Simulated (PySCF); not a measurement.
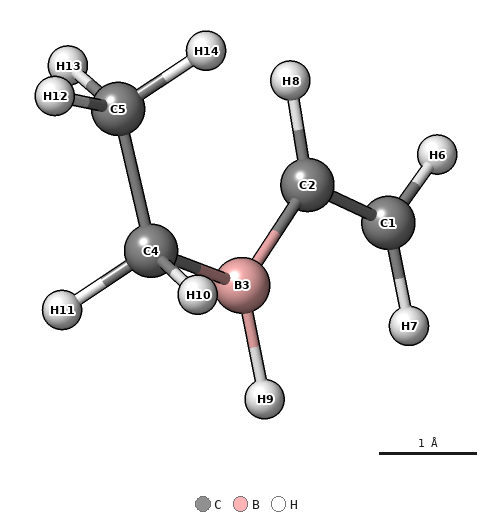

Figure 1. The structure (ball-and-stick view, seen at a tilt; atoms are numbered from 1 in the order of the input). Bond lengths as drawn: B–C 1.55 to 1.57 Å, B–H 1.22 Å, C–C 1.35 to 1.52 Å and C–H 1.10 to 1.11 Å.

# Two runs on C4H9B

System: C4H9B.
Method of run 1: GIAO PBE0/6-31G* NMR shielding, non-relativistic, gas phase (PySCF 2.14.0).

The geometry comes from this level: PBE0-D3(BJ)/def2-SVP. Text and figures count atoms from 1; the logs count them from 0 in places.

The input, run 1:
```
{"job": {"kind": "nmr", "xc": "PBE0", "basis": "6-31G*", "pop": true}, "charge": 0, "multiplicity": 1}
C      2.475479    -0.322952     1.157463
C      1.325050     0.064899     0.578406
B      0.016083    -0.739778     0.781334
C     -1.381940    -0.339033     0.200133
C     -1.476775     0.895297    -0.687109
H      3.416987     0.227846     1.045452
H      2.511520    -1.224589     1.779513
H      1.346682     0.976112    -0.033678
H      0.088735    -1.749677     1.456316
H     -2.050869    -0.244733     1.080544
H     -1.789222    -1.232584    -0.312876
H     -2.506105     1.088365    -1.027365
H     -0.850208     0.793112    -1.587529
H     -1.133881     1.799162    -0.158857
```

The first line tells a small driver script what to run in PySCF; the rest is the geometry in Å.

Launched with:
```bash
OMP_NUM_THREADS=1 python <driver script> task.json out
```

Hardware: 1 CPU thread, shared host.

Output (run 1):
```
coarse grid: 11016 points
cycle   1  E = -182.4121567529  dE =  1.988e-01  |g| = 4.183e-01  |ddm| = 3.121e+00
cycle   2  E = -182.3996212765  dE =  1.254e-02  |g| = 4.730e-01  |ddm| = 9.130e-01
cycle   3  E = -182.4602125114  dE = -6.059e-02  |g| = 8.979e-02  |ddm| = 5.366e-01
cycle   4  E = -182.4622407494  dE = -2.028e-03  |g| = 2.665e-02  |ddm| = 9.154e-02
cycle   5  E = -182.4624261270  dE = -1.854e-04  |g| = 5.779e-03  |ddm| = 2.542e-02
cycle   6  E = -182.4624354665  dE = -9.340e-06  |g| = 1.210e-03  |ddm| = 6.919e-03
final grid: 104392 points
cycle   7  E = -182.4202532981  dE = -1.958e-05  |g| = 7.336e-03  |ddm| = 1.914e-02
cycle   8  E = -182.4202508402  dE =  2.458e-06  |g| = 8.098e-03  |ddm| = 1.459e-02
cycle   9  E = -182.4202682163  dE = -1.738e-05  |g| = 4.390e-04  |ddm| = 7.261e-03
cycle  10  E = -182.4202682593  dE = -4.296e-08  |g| = 2.151e-04  |ddm| = 5.882e-04
cycle  11  E = -182.4202682711  dE = -1.182e-08  |g| = 5.980e-05  |ddm| = 2.217e-04
cycle  12  E = -182.4202682720  dE = -9.033e-10  |g| = 1.511e-05  |ddm| = 6.138e-05
converged SCF energy = -182.4202682720

GIAO shielding tensors (ppm)
atom      isotropic    diamagn.    paramagn.     s11        s22        s33       span
  0 C       45.595     256.574    -210.979    -63.496     38.289    161.991    225.487
  1 C       59.400     252.738    -193.339    -55.371     43.039    190.531    245.902
  2 B       42.334     194.697    -152.363    -18.828     28.343    117.486    136.314
  3 C      172.503     244.282     -71.778    146.606    181.197    189.707     43.101
  4 C      182.715     247.282     -64.567    176.526    180.413    191.206     14.680
  5 H       25.138      28.931      -3.793     22.080     25.253     28.081      6.001
  6 H       25.284      30.062      -4.779     22.058     25.291     28.501      6.443
  7 H       24.704      31.451      -6.747     19.903     24.270     29.940     10.038
  8 H       25.039      30.949      -5.910     20.474     26.751     27.891      7.416
  9 H       30.479      28.669       1.811     25.769     29.750     35.918     10.149
 10 H       30.286      28.948       1.338     25.556     29.615     35.688     10.132
 11 H       30.895      29.233       1.662     26.167     29.481     37.035     10.868
 12 H       30.738      30.546       0.192     27.369     28.742     36.103      8.735
 13 H       30.687      30.392       0.295     27.195     28.875     35.993      8.798
```

The input of run 2 differs as follows (lines with − go, lines with + come):
```diff
-"basis": "6-31G*"
+"basis": "cc-pVDZ"
```

What does this change do to the results?

The total energy of run 2 is 8.6 kcal/mol lower, which measures the change of settings and not a stability. The HOMO goes from −7.95 to −8.10 eV. The LUMO goes from −1.33 to −1.53 eV. Of all shieldings, the largest change is that of C2, by −3.3 ppm. The number of SCF iterations is the same. The basis functions go from 88 to 115.

Output (run 2):
```
coarse grid: 11016 points
cycle   1  E = -182.3806674436  dE =  2.302e-01  |g| = 3.894e-01  |ddm| = 6.685e+00
cycle   2  E = -182.3666131970  dE =  1.405e-02  |g| = 4.561e-01  |ddm| = 1.666e+00
cycle   3  E = -182.4235472780  dE = -5.693e-02  |g| = 8.414e-02  |ddm| = 8.318e-01
cycle   4  E = -182.4253076625  dE = -1.760e-03  |g| = 2.771e-02  |ddm| = 1.499e-01
cycle   5  E = -182.4255102097  dE = -2.025e-04  |g| = 5.638e-03  |ddm| = 4.602e-02
cycle   6  E = -182.4255191750  dE = -8.965e-06  |g| = 1.273e-03  |ddm| = 1.196e-02
final grid: 104392 points
cycle   7  E = -182.4339621369  dE = -1.859e-05  |g| = 7.659e-03  |ddm| = 5.535e-02
cycle   8  E = -182.4339586060  dE =  3.531e-06  |g| = 8.568e-03  |ddm| = 2.892e-02
cycle   9  E = -182.4339783178  dE = -1.971e-05  |g| = 3.960e-04  |ddm| = 1.513e-02
cycle  10  E = -182.4339783571  dE = -3.929e-08  |g| = 1.539e-04  |ddm| = 9.679e-04
cycle  11  E = -182.4339783628  dE = -5.676e-09  |g| = 6.189e-05  |ddm| = 2.840e-04
cycle  12  E = -182.4339783638  dE = -9.609e-10  |g| = 1.622e-05  |ddm| = 1.019e-04
converged SCF energy = -182.4339783638

GIAO shielding tensors (ppm)
atom      isotropic    diamagn.    paramagn.     s11        s22        s33       span
  0 C       43.334     253.847    -210.513    -69.613     34.223    165.392    235.004
  1 C       56.059     250.887    -194.828    -62.947     38.403    192.720    255.668
  2 B       39.779     201.292    -161.513    -23.312     25.943    116.706    140.018
  3 C      172.257     242.821     -70.565    144.668    182.542    189.559     44.891
  4 C      184.661     245.525     -60.864    178.387    181.795    193.801     15.414
  5 H       24.320      28.890      -4.570     20.913     24.497     27.549      6.636
  6 H       24.577      30.351      -5.773     20.973     24.742     28.016      7.043
  7 H       24.022      32.975      -8.953     18.562     24.070     29.434     10.873
  8 H       24.440      31.804      -7.365     19.809     26.170     27.340      7.531
  9 H       29.801      28.397       1.404     25.245     28.873     35.285     10.040
 10 H       29.608      29.039       0.569     25.040     28.744     35.040     10.001
 11 H       30.279      27.915       2.364     25.684     28.632     36.522     10.838
 12 H       30.195      31.511      -1.316     26.891     28.054     35.640      8.749
 13 H       30.143      31.009      -0.866     26.711     28.182     35.535      8.824
```

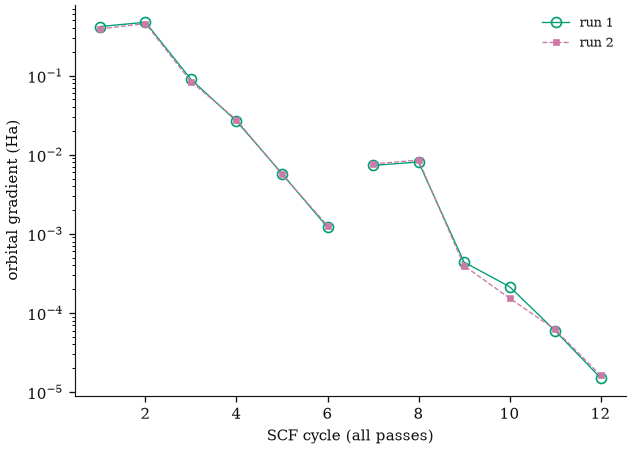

Figure 2. Convergence of the two runs: orbital gradient against the SCF cycle. A break in a curve parts two SCF passes (coarse and final grid). Run 1 takes 12 cycles in all, and run 2 takes 12.

The two runs side by side:

| quantity | run 1 | run 2 |
| --- | --- | --- |
| outcome | converged | converged |
| total energy (hartree) | −182.420268 | −182.433978 |
| HOMO (eV) | −7.95 | −8.10 |
| LUMO (eV) | −1.33 | −1.53 |
| dipole moment (D) | 0.63 | 0.61 |
| shielding of C1 (ppm) | 45.6 | 43.3 |
| shielding of C2 (ppm) | 59.4 | 56.1 |
| shielding of B3 (ppm) | 42.3 | 39.8 |
| shielding of C5 (ppm) | 182.7 | 184.7 |
| shielding of H6 (ppm) | 25.1 | 24.3 |
| shielding of H7 (ppm) | 25.3 | 24.6 |
| shielding of H8 (ppm) | 24.7 | 24.0 |
| SCF iterations | 12 | 12 |
| basis functions | 88 | 115 |
| wall time (shared host) | 12 s | 16 s |

Hardware used for the timed runs behind this: one thread of Arm Neoverse N1. The machines were shared with other jobs.
